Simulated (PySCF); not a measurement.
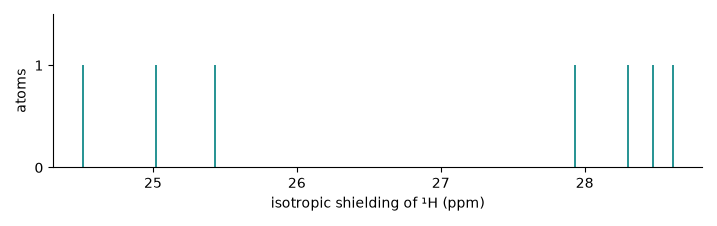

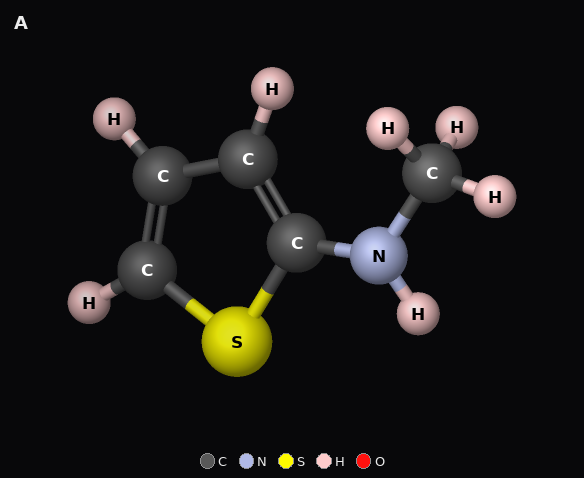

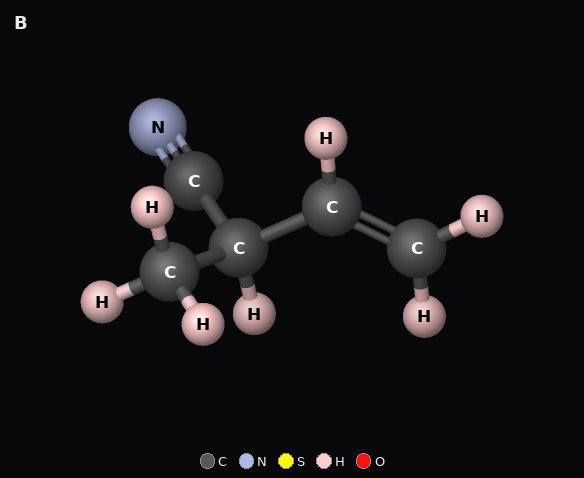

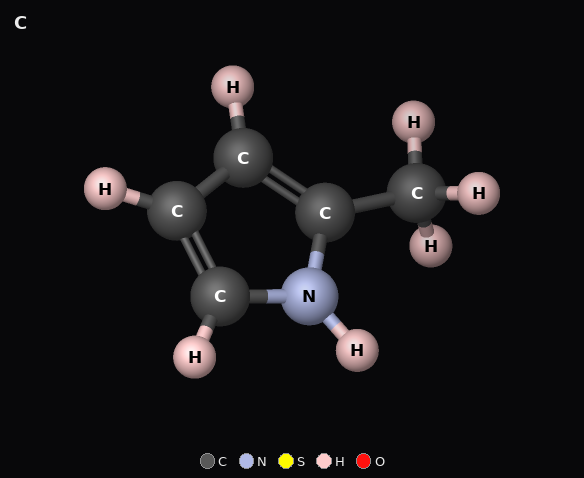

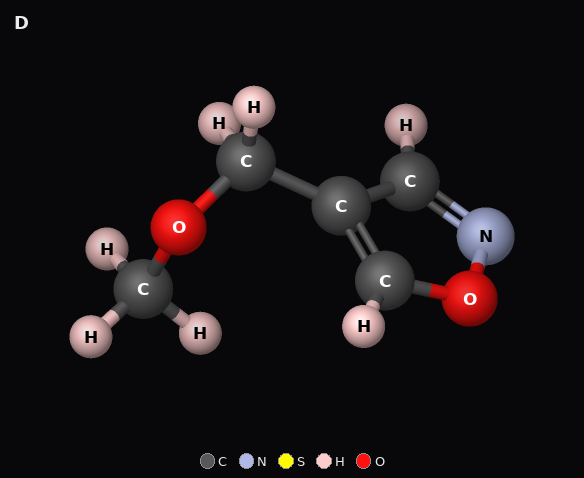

The sticks are computed shieldings of one of the molecules, for one fixed geometry (PBE0-D3(BJ)/def2-SVP) without averaging over rotations. Low shielding means a high chemical shift. Method: GIAO PBE0/pcSseg-1 NMR shielding, non-relativistic, IEF-PCM benzene (PySCF 2.14.0).

**Which molecule gives this pattern?**

A, `CNc1cccs1`. Its 7 H atoms give lines at 24.51, 25.02, 25.43, 27.94, 28.30, 28.48, 28.61 ppm.

Run times: 4 timed runs behind this (PBE0/pcSseg-1 NMR shielding; inputs of 13 to 15 atoms) took 24 to 43 s of wall time each, on one thread (processor not recorded).
